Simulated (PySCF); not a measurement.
## H$_{2}$: a changed input and its effect

System: H$_{2}$.
Method of the first run: RKS PBE0-D4/def2-TZVPP, density fitting (PySCF 2.14.0).

The geometry comes from this level: PBE0-D4/def2-TZVP. Text and figures count atoms from 1; the logs count them from 0 in places.

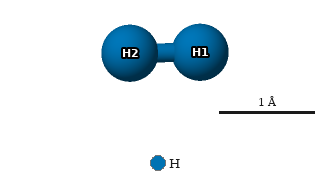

**Figure 1.** The input geometry (ball-and-stick view, seen on its broad side; atoms are numbered from 1 in the order of the input).

## The input, the first run
```python
import json, numpy as np
from pyscf import gto, scf, dft, mp, cc
EV, BOHR = 27.211386245988, 0.529177210903
mol = gto.M(atom="""
H 0.907080 -0.374977 -2.003342
H 1.356780 -0.373526 -1.408075
""", basis="def2-tzvpp", charge=0, spin=0, max_memory=8670, verbose=0)
def mean_field(mol, dm=None):
    mf = dft.RKS(mol, xc="pbe0").density_fit()
    mf.conv_tol = 1e-9; mf.grids.level = 4
    mf.kernel(dm0=dm)
    if not mf.converged: mf = mf.newton().run(mf.mo_coeff, mf.mo_occ)
    assert mf.converged
    return mf
def d4(mol):
    from pyscf.dispersion.dftd4 import DFTD4Dispersion
    real = gto.M(atom=[(mol.atom_pure_symbol(i), mol.atom_coord(i)) for i in range(2)], unit='B', charge=mol.charge, spin=None, basis='def2-svp', verbose=0)
    r = DFTD4Dispersion(real, xc="pbe0", atm=True).get_dispersion(grad=True); return r["energy"], r["gradient"]
def energy_and_gradient(mol, dm=None):
    mf = mean_field(mol, dm); e, g = d4(mol)
    return mf, (mf.e_tot + e) * EV, (mf.nuc_grad_method().kernel()[:2] + g) * EV / BOHR
out = {}
mf = mean_field(mol); e = d4(mol)[0]
out.update(energy=(mf.e_tot + e) * EV, converged=True, dispersion=e * EV)
out['s2'] = mf.spin_square()[0]; out['nelec'] = mol.nelec
print(f"Total energy {out['energy']:.6f} eV, <S^2> {out['s2']:.4f}")
json.dump(out, open("out.json", "w"), default=float)
```

Launched with:
```bash
OMP_NUM_THREADS=4 python run.py
```

Hardware: 4 threads of Intel Xeon @ 2.50GHz, 180 GiB of memory available, shared host.

## Output (the first run)
```
Total energy -31.798204 eV, <S^2> 0.0000
```

For the second run the input was changed thus:
```diff
-    mf = dft.RKS(mol, xc="pbe0").density_fit()
+    mf = dft.RKS(mol, xc="pbe").density_fit()
-    r = DFTD4Dispersion(real, xc="pbe0", atm=True).get_dispersion(grad=True); return r["energy"], r["gradient"]
+    r = DFTD4Dispersion(real, xc="pbe", atm=True).get_dispersion(grad=True); return r["energy"], r["gradient"]
```

What does this change do to the results?

The total energies belong to different models, so their difference says nothing on which is more stable or more accurate. The functional changes from PBE0 to PBE.

## Output (the second run)
```
Total energy -31.737596 eV, <S^2> 0.0000
```

## The two runs side by side

| quantity | the first run | the second run |
| --- | --- | --- |
| outcome | converged | converged |
| total energy (hartree) | −1.168562 | −1.166335 |
| basis functions | 28 | 28 |
| wall time (shared host) | 2.2 s | 1.9 s |
